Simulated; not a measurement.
# AuBr3 (ReO3 type): one cell, many starting occupations (series 2)

How far apart do the states of AuBr3 (ReO3 type) lie when only the starting occupations change? Cell and atoms stay fixed. This structure was made by substitution into a known type, so it needn't be the compound's stable form.

Method: DFT r²SCAN without U, plane waves, PAW, no spin–orbit coupling unless a run says so.

## 1. The structure to begin with

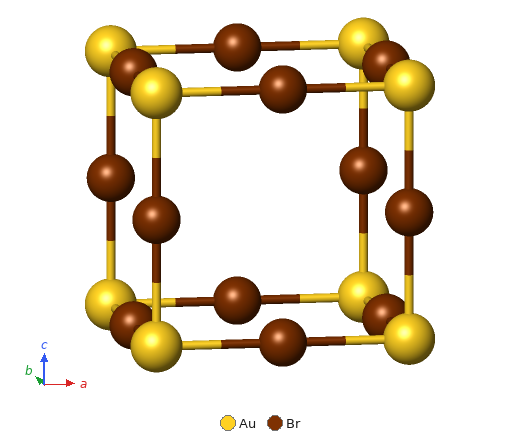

Start, viewed slightly off an axis; gold amber, bromine brown. Atoms on the faces are drawn again on the opposite ones.

Structure file:

```
Au Br
1.0
     5.65722    0.00000    0.00000
     0.00000    5.65722    0.00000
     0.00000    0.00000    5.65722
Au Br
1 3
Direct
  0.00000 0.00000 0.00000
  0.50000 0.00000 0.00000
  0.00000 0.00000 0.50000
  0.00000 0.50000 0.00000
```

Magnetic order typed: ferromagnetic.

The runs: random orbitals: single harmonics, second filling; random orbitals: fully mixed, first filling; random orbitals: single harmonics, first filling; random orbitals: fully mixed, one electron more; random orbitals: drawn by pairs, second filling.

An earlier series on this cell reached its lowest free state from «random orbitals: single harmonics, first filling», perhaps among other starts.

## 2. Random orbitals: single harmonics, second filling

The input, input.yaml:

```yaml
crystal:
  lattice:
    - [5.65721963, 0.0, 0.0]
    - [0.0, 5.65721963, 0.0]
    - [0.0, 0.0, 5.65721963]
  atoms:
    - { symbol: Au, position: [0.0, 0.0, 0.0], spin: 0.3 }
    - { symbol: Br, position: [0.5, 0.0, 0.0] }
    - { symbol: Br, position: [0.0, 0.0, 0.5] }
    - { symbol: Br, position: [0.0, 0.5, 0.0] }
basis:
  ecutwfc: 500
  ecutrho_ratio: 4
kpoints:
  mp_grid: { grid: [4, 4, 4] }
hamiltonian:
  xc: r2scan
  hubbard:
    sites:
      - { site: 0, l: d, u_eff: 0.0, starting_ns: [{ spin: up, occupation_matrix: s0up }, { spin: down, occupation_matrix: s0down }] }
    occupation_matrices:
      s0up:
        matrix:
          - [0.97, 0.0, 0.0, 0.0, 0.0]
          - [0.0, 0.97, 0.0, 0.0, 0.0]
          - [0.0, 0.0, 0.02, 0.0, 0.0]
          - [0.0, 0.0, 0.0, 0.97, 0.0]
          - [0.0, 0.0, 0.0, 0.0, 0.97]
      s0down:
        matrix:
          - [0.97, 0.0, 0.0, 0.0, 0.0]
          - [0.0, 0.02, 0.0, 0.0, 0.0]
          - [0.0, 0.0, 0.97, 0.0, 0.0]
          - [0.0, 0.0, 0.0, 0.97, 0.0]
          - [0.0, 0.0, 0.0, 0.0, 0.97]
    ns_hold: { iters: 12 }
scf:
  occupations: { method: gaussian, width: 0.05 }
  lower_state_search: "off"
  max_iter: 150
output:
  forces: true
  stress: true
  eigenvalues: true
  populations: true
  hubbard: { sites: [{ site: 0, l: d }] }
magnetization:
  spin_polarized: true
```

The typed matrices put 0.97 on the chosen orbitals and 0.02 on the others, and are held for 12 cycles.

The run is started by

```bash
> dft run input.yaml --threads 4 --pin off --max-ram 6144MiB --backend cpu --events-out ev --progress --plain --runs-dir out
```

Log, cut to the lines that bear on the results:

```text
Warning: crystal.symmetry: narrowed to the stabiliser of the occupation matrices — unitary ops 48 → 8; lowered by the specified shell (site 0, l: d); largest admitted image defect 4.4e-16, smallest excluded 9.5e-1 — at a splitting's scale: the group the occupation matrices' own texture admits
Warning: RAYON_NUM_THREADS=4 ignored (pool sized by the plan → 4); use --threads N
Au: projections on atomic orbitals take those of the free atom [Kr 4d10 4f14] 5s2 5p6 5d10 6s1, of charge +0.00 (hamiltonian.pseudopotentials.projection_atoms); the dataset's partial waves leave at most 9.9e-5 of an orbital's norm unspanned inside its sphere
Br: projections on atomic orbitals take those of the free atom [Ar 3d10] 4s2 4p5, of charge +0.00 (hamiltonian.pseudopotentials.projection_atoms); the dataset's partial waves leave at most 2.8e-6 of an orbital's norm unspanned inside its sphere
[...]
Pseudopotentials: kind: paw
Pseudopotential: Au, paw, valence charge 19, recommended cutoff 500 eV (meta_gga), Au.paw
Pseudopotential: Br, paw, valence charge 7, recommended cutoff 500 eV (meta_gga), Br.paw
Functional definition: r2SCAN
[...]
Crystal: 4 atoms, lattice volume = 181.054 Å³
Basis set: ecut = 500 eV, 4625 PW (Γ), exchange–correlation on 180×180×180 points (64 copies of the dense FFT grid, shifted against one another)
Bands: 25, of which v1, the nominal top of the filled ones, is band 20 counted from 1 (19 counted from 0)
Symmetry: 8 space group operations
k-points: 27 of 64
[...]
Starting moments: Σ|m| = 0.3 μB on 1 of 4 sites
[...]
SCF iter   1: F=—  HF=-21538.831594 eV  |F-HF|=—  |Δ(HF+E_count)|=         —  Δρ=4.75e-2 (↑4.75e-2 ↓4.07e-2)  dr2=2.03e1  dr2_τ=2.37e-1  dr2_m=1.01e0  M=0.000 μB ∫|m|=1.252 μB  β_m=0.30  ethr=3.10e-3  ⟨swp⟩=7.0  Hψ=6540  notcnv=0
[...]
WARN: the starting moments were not kept: the SCF closed with an absolute magnetisation of 7.5e-5 μB, where they sum to 0.3 μB in size (1 site). That is at most 0.1 of that sum. Measured as dr2_m measures the in/out step, that magnetisation stands 5.0e-10 eV from none, at or under the [...]
WARN: hamiltonian.hubbard: on 2 of 2 specified blocks the occupation matrix of this SCF's result fails the test of the specified filling. At site 0 ↑ (sites count from 0 in the list of atoms of the cell that this SCF solves) the least filled combination of the orbitals specified full has [...]
Entropy (-TS):   -0.017125 eV (-4.281 meV/atom)
Fermi energy:    -0.547717 eV
[...]
--- Specified on-site occupations, and those of the state reported ---
  electrons in the specified blocks: 7.8000 specified, 9.4886 found
  site 0 (l=d) ↑: largest change of an orbital's occupation 0.9781; electrons 3.9000 specified, 4.7443 found; spectral distance 0.8616
  site 0 (l=d) ↓: largest change of an orbital's occupation 0.9781; electrons 3.9000 specified, 4.7443 found; spectral distance 0.8616
--- Forces (eV/Å), atoms counted from 1 ---
  atom   1  Au     0.00000000     0.00000000     0.00000000
  atom   2  Br     0.00000000     0.00000000     0.00000000
  atom   3  Br     0.00000000     0.00000000     0.00000000
  atom   4  Br    -0.00000000     0.00000000     0.00000000
[...]
--- Stress (GPa, compression-positive) ---
       -4.797324       0.000000       0.000000
        0.000000      -4.797319       0.000000
        0.000000       0.000000      -4.797322
  P = ⅓ Tr σ = -4.7973 GPa (-47.973 kbar)
--- Band table (eV; the first three rows and the last of 54) ---
[... band rows left out ...]
[...]
Occupation matrices written to <dir>
--- Löwdin populations: 4 sites ---
  site symbol       q [e]    m [muB]
     0     Au     18.2310    -0.0000
     1     Br      7.2123    -0.0000
     2     Br      7.2122     0.0000
     3     Br      7.2123     0.0000
  spilling = 0.003306 (of n_electrons = 40.000000)
--- Occupation matrices: 1 shell (run DFT+U table (all-electron-ortho-atomic); ε = 2.00e-2, provisional) ---
  Au0 d_5D: site group Oh (m-3m)
  Au0 d_5D up     Tr n = 4.7443  λ = 0.875 0.875 0.998 0.998 0.998  [2× z2 0.50 (Eg 1.00) Eg(1.00) | 3× xz 0.33 (T2g 1.00) T2g(1.00)]
  Au0 d_5D dn     Tr n = 4.7443  λ = 0.875 0.875 0.998 0.998 0.998  [2× z2 0.50 (Eg 1.00) Eg(1.00) | 3× xz 0.33 (T2g 1.00) T2g(1.00)]
  specified occupation → Au0 d_5D up: matrix, ‖Δ‖_F = 0.9881, Tr Δ = -0.8443, displaced = 0.6121, d_λ = 0.8616; orbital distance = 1.2247
  specified occupation → Au0 d_5D dn: matrix, ‖Δ‖_F = 0.9881, Tr Δ = -0.8443, displaced = 0.6121, d_λ = 0.8616; orbital distance = 1.2247
  Tr n, λ and their labels are of the run-group-symmetrised matrices; stabiliser: 96 of 96 elements of G0×{1,Θ} (closed), max defect 9.5e-6 at τ = 4.2e-3
```

Run time: 100 s. Hardware: 4 threads of Arm Neoverse N1, shared host; peak memory 1.1 GiB.

End state: no gap, pressure -4.8 GPa, no moment over 0.05 μB in any sphere, largest force component 0.00 eV/Å, 8 symmetry operations imposed. The program reports that the typed filling wasn't kept.

The shells' filling, with natural orbitals sorted by occupation:

```csv
shell,channel,electrons,over 0.8,0.2 to 0.8,under 0.2
Au 5d (atom 1),up,4.74,5,0,0
Au 5d (atom 1),down,4.74,5,0,0
```

## 3. Random orbitals: fully mixed, first filling

input.yaml: that of step 2 with these lines changed.

```diff
@@ -6,3 +6,3 @@
   atoms:
-    - { symbol: Au, position: [0.0, 0.0, 0.0], spin: 0.3 }
+    - { symbol: Au, position: [0.0, 0.0, 0.0], spin: 2.0 }
     - { symbol: Br, position: [0.5, 0.0, 0.0] }
@@ -25,3 +25,3 @@
           - [0.0, 0.97, 0.0, 0.0, 0.0]
-          - [0.0, 0.0, 0.02, 0.0, 0.0]
+          - [0.0, 0.0, 0.97, 0.0, 0.0]
           - [0.0, 0.0, 0.0, 0.97, 0.0]
@@ -30,8 +30,8 @@
         matrix:
-          - [0.97, 0.0, 0.0, 0.0, 0.0]
-          - [0.0, 0.02, 0.0, 0.0, 0.0]
-          - [0.0, 0.0, 0.97, 0.0, 0.0]
-          - [0.0, 0.0, 0.0, 0.97, 0.0]
-          - [0.0, 0.0, 0.0, 0.0, 0.97]
-    ns_hold: { iters: 12 }
+          - [0.71191, -0.28622, 0.12256, -0.14114, 0.24841]
+          - [-0.28622, 0.52505, 0.07349, -0.36863, 0.03884]
+          - [0.12256, 0.07349, 0.88123, -0.03681, -0.23382]
+          - [-0.14114, -0.36863, -0.03681, 0.54005, -0.25774]
+          - [0.24841, 0.03884, -0.23382, -0.25774, 0.29176]
+    ns_hold: until_converged
 scf:
```

The typed matrices put 0.97 on the chosen orbitals and 0.02 on the others, and are held until the SCF converges, then released.

The run is started by

```bash
> dft run input.yaml --threads 4 --pin off --max-ram 6144MiB --backend cpu --events-out ev --progress --plain --runs-dir out
```

Log, cut to the lines that bear on the results:

```text
Warning: crystal.symmetry: narrowed to the stabiliser of the occupation matrices — unitary ops 48 → 2; lowered by the specified shell (site 0, l: d); largest admitted image defect 4.4e-16, smallest excluded 3.9e-1 — at a splitting's scale: the group the occupation matrices' own texture admits
Warning: RAYON_NUM_THREADS=4 ignored (pool sized by the plan → 4); use --threads N
Au: projections on atomic orbitals take those of the free atom [Kr 4d10 4f14] 5s2 5p6 5d10 6s1, of charge +0.00 (hamiltonian.pseudopotentials.projection_atoms); the dataset's partial waves leave at most 9.9e-5 of an orbital's norm unspanned inside its sphere
Br: projections on atomic orbitals take those of the free atom [Ar 3d10] 4s2 4p5, of charge +0.00 (hamiltonian.pseudopotentials.projection_atoms); the dataset's partial waves leave at most 2.8e-6 of an orbital's norm unspanned inside its sphere
[...]
[... 4 set-up lines as earlier in the session ...]
[...]
Crystal: 4 atoms, lattice volume = 181.054 Å³
[...]
WARN: hamiltonian.hubbard: on 1 of 2 specified blocks the occupation matrix of this SCF's result fails the test of the specified filling. At site 0 ↓ (sites count from 0 in the list of atoms of the cell that this SCF solves) the least filled combination of the orbitals specified full has [...]
       -4.734949       0.000007      -0.000012
        0.000006      -4.734953       0.000002
       -0.000012       0.000002      -4.734952
  P = ⅓ Tr σ = -4.7350 GPa (-47.350 kbar)
--- Band table (eV; the first three rows and the last of 72) ---
[... band rows left out ...]
[...]
Occupation matrices written to <dir>
--- Löwdin populations: 4 sites ---
  site symbol       q [e]    m [muB]
     0     Au     18.2327     0.1184
     1     Br      7.2121     0.2612
     2     Br      7.2121     0.2612
     3     Br      7.2121     0.2612
  spilling = 0.003272 (of n_electrons = 40.000000)
--- Occupation matrices: 1 shell (run DFT+U table (all-electron-ortho-atomic); ε = 2.00e-2, provisional) ---
  Au0 d_5D: site group Oh (m-3m)
  Au0 d_5D up     Tr n = 4.8149  λ = 0.910 0.910 0.998 0.998 0.998  [2× z2 0.50 (Eg 1.00) Eg(1.00) | 3× xz 0.33 (T2g 1.00) T2g(1.00)]
  Au0 d_5D dn     Tr n = 4.6771  λ = 0.841 0.841 0.998 0.998 0.998  [2× z2 0.50 (Eg 1.00) Eg(1.00) | 3× xz 0.33 (T2g 1.00) T2g(1.00)]
  specified occupation → Au0 d_5D up: matrix, ‖Δ‖_F = 0.0975, Tr Δ = +0.0351, displaced = 0.1019, d_λ = 0.0975; orbital distance = 0.0000
  specified occupation → Au0 d_5D dn: matrix, ‖Δ‖_F = 1.3159, Tr Δ = -1.7271, displaced = 1.0173, d_λ = 1.1626; orbital distance = 1.5973
  Tr n, λ and their labels are of the run-group-symmetrised matrices; stabiliser: 48 of 96 elements of G0×{1,Θ} (closed), max defect 2.4e-6 at τ = 4.2e-3
```

Run time: 1.9 min. Hardware: 4 threads of Arm Neoverse N1, shared host; peak memory 1.2 GiB.

It ends with no gap, pressure -4.7 GPa, moments in spheres Au 0.15; Br 0.21 μB, largest force component 0.00 eV/Å, 2 symmetry operations imposed. The program reports that the typed filling wasn't kept.

The shells' filling, with natural orbitals sorted by occupation:

```csv
shell,channel,electrons,over 0.8,0.2 to 0.8,under 0.2
Au 5d (atom 1),up,4.81,5,0,0
Au 5d (atom 1),down,4.68,5,0,0
```

(Part 1 of 2 ends here.)
